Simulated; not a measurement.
# Liquid silicon from first principles

76 atoms of silicon, liquid at about 1680 K and 2.57 g/cm³, followed by molecular dynamics with forces from PBEsol. The plot shows the mean square of the distance that atoms have moved after a given time.

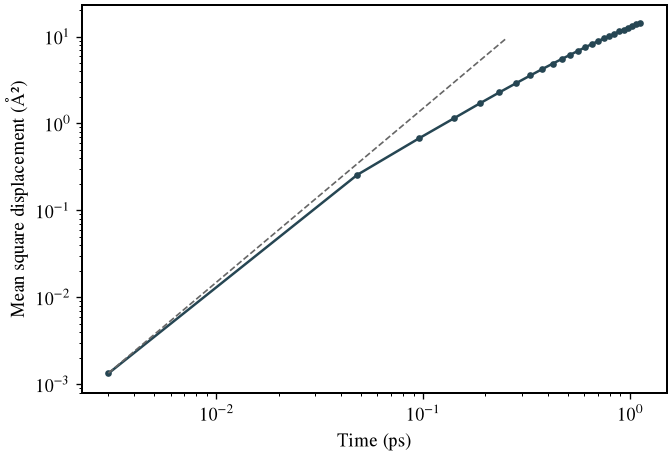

Si reaches 14.4 Å² after 1.1 ps. The slope of the second half, divided by six, gives a diffusion coefficient of about 2 × 10⁻⁴ cm²/s; a run this short in a cell this small gives such values only roughly. The dashed line is free flight at this temperature for Si, 3 k_B T t²/m: its atoms start on it and fall behind as soon as neighbours get in the way.

Values given without a source come from calculations.

Cost of the run (dynamics of 1000 steps, PBEsol, Si, 76 atoms, k-mesh 1×1×1, cutoff 420 eV): 80 min of wall time on 4 threads of Arm Neoverse V2, shared host.
